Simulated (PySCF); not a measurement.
## Pr²⁺: atomic calculation

System: Pr²⁺, configuration 1s2 2s2 2p6 3s2 3p6 3d10 4s2 4p6 4d10 4f2 5s2 5p6 6p1, multiplicity 4.
Method: unrestricted r2SCAN, x2c-TZVPPall plus 1 even-tempered diffuse shell per l, spin-free X2C-1e, Gaussian nucleus (PySCF).

**Input**
```python
from pyscf import gto, scf, dft, mp, cc
import basis_set_exchange as bse
mol = gto.M(atom="Pr 0 0 0", charge=2, spin=3, symmetry="D2h",
            basis=gto.basis.parse(bse.get_basis("x2c-TZVPPall", elements=["Pr"], fmt="nwchem", augment_diffuse=1)),
            nucmod="G")
mf = dft.UKS(mol, xc="R2SCAN").sfx2c1e()
mf.irrep_nelec = {'Ag': (9, 9), 'B1g': (2, 2), 'B2g': (2, 2), 'B3g': (2, 2), 'B1u': (5, 4), 'B2u': (6, 4), 'B3u': (4, 4)}
mf.kernel()
```

The script is an equivalent of what the driver set up; the driver started from orbitals of its own, so the log can be shorter than this script's would be, and it computed the properties (radii, ⟨L²⟩, response) afterwards. It held the occupations shell by shell, which the script's counts by irreducible representation don't always enforce.

**Log (extracts)**
```
damping factor = 0
level_shift factor = 0
DIIS = <class 'pyscf.scf.diis.CDIIS'>
diis_start_cycle = 1
diis_space = 10
diis_damp = 0
SCF conv_tol = 1e-09
SCF conv_tol_grad = None
number electrons alpha = 30  beta = 27
XC functionals = R2SCAN
    J. W. Furness, A. D. Kaplan, J. Ning, J. P. Perdew, and J. Sun.,  J. Phys. Chem. Lett. 11, 8208-8215 (2020)
    J. W. Furness, A. D. Kaplan, J. Ning, J. P. Perdew, and J. Sun.,  J. Phys. Chem. Lett. 11, 9248-9248 (2020)
    J. W. Furness, A. D. Kaplan, J. Ning, J. P. Perdew, and J. Sun.,  J. Phys. Chem. Lett. 11, 8208-8215 (2020)
    J. W. Furness, A. D. Kaplan, J. Ning, J. P. Perdew, and J. Sun.,  J. Phys. Chem. Lett. 11, 9248-9248 (2020)
cycle= 1 E= -9235.67642210096  delta_E= -0.0151  |g|= 0.0512  |ddm|= 0.35
cycle= 2 E= -9235.67666448748  delta_E= -0.000242  |g|= 0.0261  |ddm|= 0.0858
cycle= 3 E= -9235.67673380743  delta_E= -6.93e-05  |g|= 0.00554  |ddm|= 0.0253
cycle= 4 E= -9235.67673822469  delta_E= -4.42e-06  |g|= 0.000355  |ddm|= 0.00763
cycle= 5 E= -9235.67673836632  delta_E= -1.42e-07  |g|= 6.46e-05  |ddm|= 0.00375
cycle= 6 E= -9235.67673836843  delta_E= -2.11e-09  |g|= 3.61e-06  |ddm|= 0.000397
cycle= 7 E= -9235.67673836845  delta_E= -1.46e-11  |g|= 1.03e-06  |ddm|= 1.3e-05
converged SCF energy = -9235.67673836845  <S^2> = 3.7518205  2S+1 = 4.0009102
```

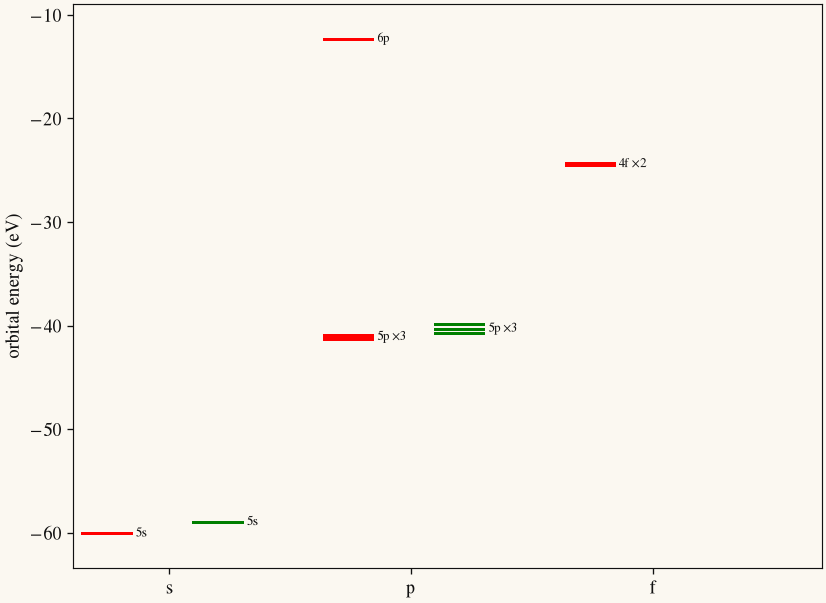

Fig. 1: Orbital energies of the mean field, from the top down to −60.1 eV, by angular momentum, α spin at the left of each column and β at the right; ×n counts the orbitals under one label. Empty levels that the record names by l alone aren't drawn. The highest filled orbital is 6p α at −12.3 eV, the lowest empty one f α at −23.4 eV.

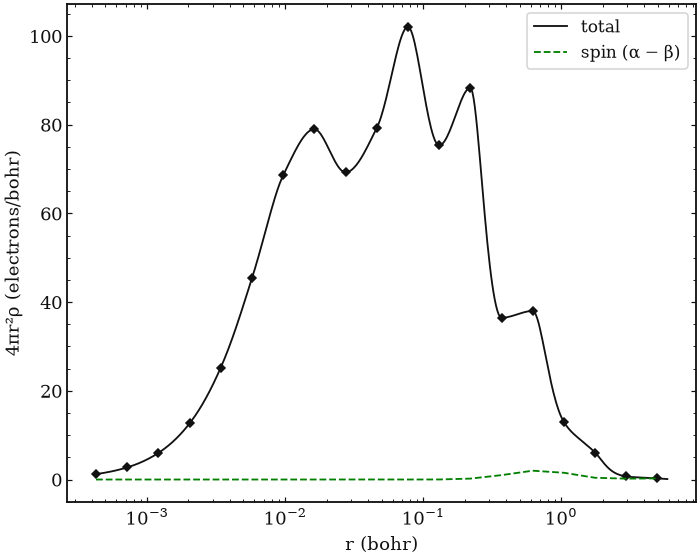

Fig. 2: Spherically averaged radial density 4πr²ρ of the mean field and its spin part; markers are the stored points, which are sparse, and the line is a monotone interpolation between them. The largest stored value is 102 electrons/bohr at r = 0.078 bohr. Root-mean-square radii of the shells: 4p 0.701, 4d 0.779, 4f 1.14, 5s 1.57, 5p 1.79, 6p 4.48 bohr.

**Summary**

- outcome: converged
- total energy: −9235.6767 hartree
- ⟨S²⟩: 3.752
- ⟨L²⟩: 26.04
- SCF iterations: 7
- hardware: 1 CPU thread, shared host
- CPU time: 19 s (integrals apart)

**Remarks**

The driver held the occupations shell by shell, and empty f and d levels lie below the filled 6p. The script shown fixes the counts by irreducible representation only, so by itself it can fall to another configuration. Radii and densities are those of the two-component orbitals, without the picture-change correction, so the innermost s shells come out slightly too small (about 1 % for 1s near Z = 40, more for heavier atoms). This is not the ground configuration of the species. ⟨L²⟩ departs from that of the intended term, so the determinant mixes terms.
